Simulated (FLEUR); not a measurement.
# 1 ML Co on Ir(111), 3 substrate layers: anisotropy by force theorems, part 2 of 2

Wanted: anisotropy for 1 ML Co on Ir(111), 3 substrate layers, with the cost of each step.

FLEUR MaX-R8.1; PBE; all-electron FLAPW film, Dirac cores, scalar-relativistic bands.

So far. Step 2 (The magnetic state): After 56 cycles the largest moment stands at 1.87 μB.

## Step 5: Spin–orbit coupling, moments along z

Level of this step: PBE; all-electron FLAPW film, Dirac cores, scalar-relativistic bands with spin-orbit coupling (FLEUR).

Spin–orbit coupling ties the spins to the lattice and lets orbital moments form.

A new self-consistent run of the start ferro +, with the moments along z. The k list default-1 (kpts.xml, not shown) is a Γ-centred 27×27×1 mesh.

Contents of inp.xml:

```
<?xml version="1.0" encoding="UTF-8" standalone="no"?>
<fleurInput fleurInputVersion="0.39">
   <comment>
      CoIr3
   </comment>
   <calculationSetup>
      <cutoffs Kmax="3.6" Gmax="10.8" GmaxXC="10.8" numbands="142"/>
      <scfLoop itmax="150" minDistance="0.00002" maxIterBroyd="15" imix="Anderson" alpha="0.03" precondParam="0.0" spinf="2.0" sdNocoIR="T"/>
      <coreElectrons ctail="T" frcor="F" kcrel="0" coretail_lmax="0"/>
      <xcFunctional name="pbe" relativisticCorrections="F"/>
      <magnetism jspins="2"/>
      <soc l_soc="T" theta="0.0" phi="0.0" spav="F"/>
      <expertModes spex="0" secvar="F"/>
      <geometryOptimization l_f="F" forcealpha="1.0" forcemix="BFGS" epsdisp="0.00001" epsforce="0.00001"/>
      <ldaU l_linMix="F" mixParam="0.05" spinf="1.0"/>
   </calculationSetup>
   <cell>
      <bzIntegration valenceElectrons="62.0" mode="hist" fermiSmearingEnergy="0.00183747">
         <kPointListSelection listName="default-1"/>
         <xi:include xmlns:xi="http://www.w3.org/2001/XInclude" href="kpts.xml"> </xi:include>
      </bzIntegration>
      <xi:include xmlns:xi="http://www.w3.org/2001/XInclude" href="sym.xml"> </xi:include>
      <filmLattice scale="1.0" dVac="17.79" dTilda="20.29">
         <bravaisMatrixFilm>
            <row-1>    5.1298510166768621    -0.0000001111158961</row-1>
            <row-2>   -2.5649254121041283     4.4425813536382073</row-2>
         </bravaisMatrixFilm>
         <vacuumEnergyParameters vacuum="1" spinUp="-.25" spinDown="-.25"/>
         <vacuumEnergyParameters vacuum="2" spinUp="-.25" spinDown="-.25"/>
      </filmLattice>
   </cell>
   <atomSpecies>
      <species name="Iridium (Ir)" element="Ir" atomicNumber="77">
         <mtSphere radius="2.34" gridPoints="773" logIncrement="0.017"/>
         <atomicCutoffs lmax="8" lnonsphr="6"/>
         <electronConfig flipSpins="F">
            <coreConfig>(1s1/2) (2s1/2) (2p1/2) (2p3/2) (3s1/2) (3p1/2) (3p3/2) (4s1/2) (3d3/2) (3d5/2) (4p1/2) (4p3/2) (5s1/2) (4d3/2) (4d5/2) (4f5/2) (4f7/2)</coreConfig>
            <valenceConfig>(5p1/2) (5p3/2) (6s1/2) (5d3/2) (5d5/2)</valenceConfig>
            <stateOccupation state="(5d3/2)" spinUp="1.400000" spinDown="1.400000"/>
            <stateOccupation state="(5d5/2)" spinUp="2.100000" spinDown="2.100000"/>
         </electronConfig>
         <energyParameters s="6" p="6" d="5" f="5"/>
         <lo type="SCLO" l="1" n="5" eDeriv="0"/>
      </species>
      <species name="Cobalt (Co2.000" element="Co" atomicNumber="27">
         <mtSphere radius="2.34" gridPoints="773" logIncrement="0.016"/>
         <atomicCutoffs lmax="8" lnonsphr="6"/>
         <electronConfig flipSpins="F">
            <coreConfig>(1s1/2) (2s1/2) (2p1/2) (2p3/2)</coreConfig>
            <valenceConfig>(3s1/2) (3p1/2) (3p3/2) (4s1/2) (3d3/2) (3d5/2)</valenceConfig>
            <stateOccupation state="(3d3/2)" spinUp="1.5" spinDown="1.3"/>
            <stateOccupation state="(3d5/2)" spinUp="3.0" spinDown="1.2"/>
         </electronConfig>
         <energyParameters s="4" p="4" d="3" f="4"/>
         <lo type="SCLO" l="0" n="3" eDeriv="0"/>
         <lo type="SCLO" l="1" n="3" eDeriv="0"/>
      </species>
   </atomSpecies>
   <atomGroups>
      <atomGroup species="Iridium (Ir)">
         <filmPos label="                   1">.0000000000 .0000000000 -6.1571821590</filmPos>
         <force calculate="T" relaxXYZ="TTT"/>
      </atomGroup>
      <atomGroup species="Iridium (Ir)">
         <filmPos label="                   2">-1.000/3.000 1.000/3.000 -1.9687660807</filmPos>
         <force calculate="T" relaxXYZ="TTT"/>
      </atomGroup>
      <atomGroup species="Iridium (Ir)">
         <filmPos label="                   3">1.000/3.000 -1.000/3.000 2.2196112272</filmPos>
         <force calculate="T" relaxXYZ="TTT"/>
      </atomGroup>
      <atomGroup species="Cobalt (Co2.000">
         <filmPos label="                   4">.0000000000 .0000000000 6.1571821590</filmPos>
         <force calculate="T" relaxXYZ="TTT"/>
      </atomGroup>
   </atomGroups>
   <output dos="F" band="F" slice="F">
      <bandDOS minEnergy="-.5*Htr" maxEnergy="0.5*Htr" sigma="0.015" storeEVData="T"/>
      <plotting iplot="0" polar="F">
         <plot TwoD="T" vec1="  1.0  0.0  0.0" vec2="  0.0  1.0  0.0" vec3="  0.0  0.0  1.0" zero="  0.0  0.0 -0.5" file="plot"/>
      </plotting>
      <moessbauerParams electricFieldGradient="F" isomerShift="F" coreHyperfine="F" valenceHyperfine="F"/>
   </output>
</fleurInput>
```

Contents of crystal.txt:

```
CoIr3
&input film=T cartesian=F /
2.71460025339  -0.00000005880  0.00000000000
-1.35730007577  2.35091280996  0.00000000000
0.00000000000  0.00000000000  1.00000000000
1.8897261246
1.0 1.0 1.0

4
77 0.00000000000  0.00000000000  -6.15718215901
77 0.66666666667  0.33333333333  -1.96876608065
77 0.33333333333  0.66666666667  2.21961122720
27 0.00000000000  0.00000000000  6.15718215901 : 2.000

&soc 0.0000000 0.0000000 /
&kpt div1=27 div2=27 div3=1 gamma=T /
```

Launch:

```bash
$ OMP_NUM_THREADS=1 inpgen -f crystal.txt > inpgen.log  # inp.xml is then edited as shown
$ OMP_NUM_THREADS=1 mpirun -n 4 fleur_MPI > fleur.log
```

Output:

```text
[banner, memory and clock lines left out]
Welcome to FLEUR        (www.flapw.de)
      MaX-Release 8.1          (www.max-centre.eu)

 ========== k-point set info ==========
 Selected k-point list: default-1
 k-point list type: mesh
 0 x 0 x 0
 Number of k points: 248

 [... set-up left out ...]
 Iteration:     1   Distance:      18.02421375 me/bohr^3
 Iteration:     2   Distance:      40.91156742 me/bohr^3
 Iteration:     3   Distance:      13.49911736 me/bohr^3
 Iteration:     4   Distance:      23.63252195 me/bohr^3
 Iteration:     5   Distance:      22.26783267 me/bohr^3
 Iteration:     6   Distance:      16.31975249 me/bohr^3
 Iteration:     7   Distance:      10.32176798 me/bohr^3
 Iteration:     8   Distance:      10.83073202 me/bohr^3
 Iteration:     9   Distance:       8.11936714 me/bohr^3
 Iteration:    10   Distance:       3.29718117 me/bohr^3
[... 34 iterations left out ...]
 Iteration:    45   Distance:       0.00086621 me/bohr^3
 Iteration:    46   Distance:       0.00039345 me/bohr^3
 Iteration:    47   Distance:       0.00033192 me/bohr^3
 Iteration:    48   Distance:       0.00024425 me/bohr^3
 Iteration:    49   Distance:       0.00045860 me/bohr^3
 Iteration:    50   Distance:       0.00007038 me/bohr^3
 Iteration:    51   Distance:       0.00003186 me/bohr^3
 Iteration:    52   Distance:       0.00002893 me/bohr^3
 Iteration:    53   Distance:       0.00003916 me/bohr^3
 Iteration:    54   Distance:       0.00001669 me/bohr^3

 ********************************************************************
 Run finished successfully
 Stop message:
   all done
 ********************************************************************

--- out.xml (last complete iteration) ---
<iteration numberForCurrentRun="   54" overallNumber="   54">
         [... left out ...]
         <bandgap value="0.0000000000" units="eV"/>
         <sumValenceSingleParticleEnergies value="-68.0401797990" units="Htr"/>
         <FermiEnergy value="-0.1757763141" units="Htr"/>
         [... left out ...]
         <magneticMomentsInMTSpheres units="muBohr">
            <globalMagMoment atomType="1" vec="0.00000   0.00000  -0.07709"/>
            <globalMagMoment atomType="2" vec="0.00000   0.00000  -0.08457"/>
            <globalMagMoment atomType="3" vec="0.00000   0.00000   0.17029"/>
            <globalMagMoment atomType="4" vec="0.00000   0.00000   1.86581"/>
         </magneticMomentsInMTSpheres>
         <orbitalMomentsInMTSpheres units="muBohr">
            <globalMagMoment atomType="1" vec="0.00000   0.00000  -0.00846"/>
            <globalMagMoment atomType="2" vec="0.00000   0.00000  -0.01364"/>
            <globalMagMoment atomType="3" vec="0.00000   0.00000   0.00729"/>
            <globalMagMoment atomType="4" vec="0.00000   0.00000   0.11626"/>
         </orbitalMomentsInMTSpheres>
         [... left out ...]
         <totalEnergy value="   -54967.9548762627" units="Htr">
            <sumOfEigenvalues value="   -33832.4050104742">
               <coreElectrons value="-33764.3648306752"/>
               <valenceElectrons value="-68.0401797990"/>
            </sumOfEigenvalues>
         [... left out ...]
            <freeEnergy value="-54967.9565453715"/>
            <extrapolationTo0K value="-54967.9557108171"/>
         </totalEnergy>
         <densityConvergence units="me/bohr^3">
            <chargeDensity spin="1" distance="0.0000063498"/>
            <chargeDensity spin="2" distance="0.0000142317"/>
            <overallChargeDensity distance="0.0000166895"/>
            <spinDensity distance="0.0000143938"/>
         </densityConvergence>
      </iteration>
```

Elapsed: 33 min, on 4 MPI ranks of Arm Neoverse V2, shared host; peak memory 1.3 GiB; 2.2 h of CPU time.

Spin moment in the muffin-tin sphere by atom:

```tsv
atom	spin moment in the muffin-tin sphere (μB)
Ir1	-0.08
Ir2	-0.08
Ir3	0.17
Co4	1.87
```

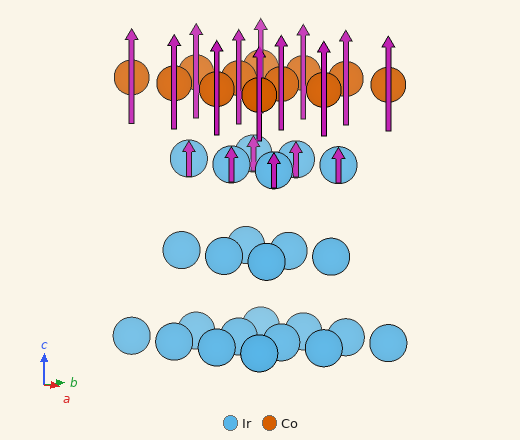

Spin moment in the muffin-tin sphere as arrows, the longest 1.87 μB. Up and down stand for the sign. Arrows give size and sign along the axis of quantisation, drawn up and down the page. Each arrow also spans its atom, so small moments look longer than they are. 3×2×1 cells are drawn. Some periodic images of atoms are drawn too.

Numbers from this step:

```yaml
free_energy: -1495754.2967 eV
program_s_band_gap_on_this_mesh_in_a_metal_only_a_level_spacing: 0 eV
magnetization: 1.800 μB
final_state: ferromagnetic, with opposed induced moments
orbital_moment_along_the_spin: 0.1163 μB
```

Orbital moment in the sphere, along the spin axis by atom:

```tsv
atom	orbital moment in the sphere, along the spin axis (μB)
Ir1	-0.008
Ir2	-0.014
Ir3	0.007
Co4	0.116
```

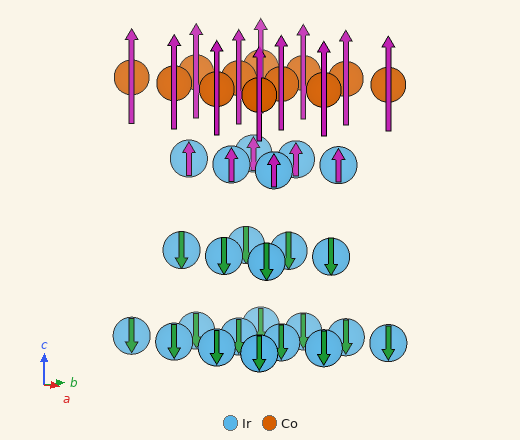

Orbital moment in the sphere, along the spin axis as arrows, the longest 0.116 μB. Up and down stand for the sign. Arrows give size and sign along the axis of quantisation, drawn up and down the page. Each arrow also spans its atom, so small moments look longer than they are. The two directions have two colours. 3×2×1 cells are drawn. Some periodic images of atoms are drawn too.

## Step 6: What came out

```
reference state                                                             : ferromagnetic, with opposed induced moments
largest sphere moment                                                       : 1.87 μB
easy direction of those tried                                               : z
energy along x less z, force theorem                                        : 1.32 meV a primitive cell
orbital moment on the atom of largest spin, along its spin (spin–orbit run) : 0.116 μB
```

**Reading.** By the force theorem the moments prefer z; shape anisotropy is not in it, and in a film it favours the plane. The difference for the second direction goes from 0.36 meV (mesh 17×17×1, 126 states, 6 min of CPU time) to 1.3 meV (mesh 27×27×1, 126 states, 15 min), so it is not converged. The orbital moment is parallel to the spin, as Hund's third rule has it for a shell over half filled. The state was typed, and no other order was converged beside it, so it need not be the ground state. A substrate of 3 unrelaxed layers is a model; thickness and relaxation can move these numbers.

[Logs and program files are shortened in this print: banners, set-up blocks, solver, clock and traceback lines can be left out without a mark of their own.]

[Logs are printed without paths, hosts, clocks, repeated set-up lines and the standing remarks that a program may print on its own settings, such as how far it seeks lower states.]

[Hosts, paths, dates, database ids (printed as entryN), source tags and the programs' standing remarks are cut or masked in the printed files.]

[Where a cell is said to come from a database of computed structures, the database is the Materials Project.]
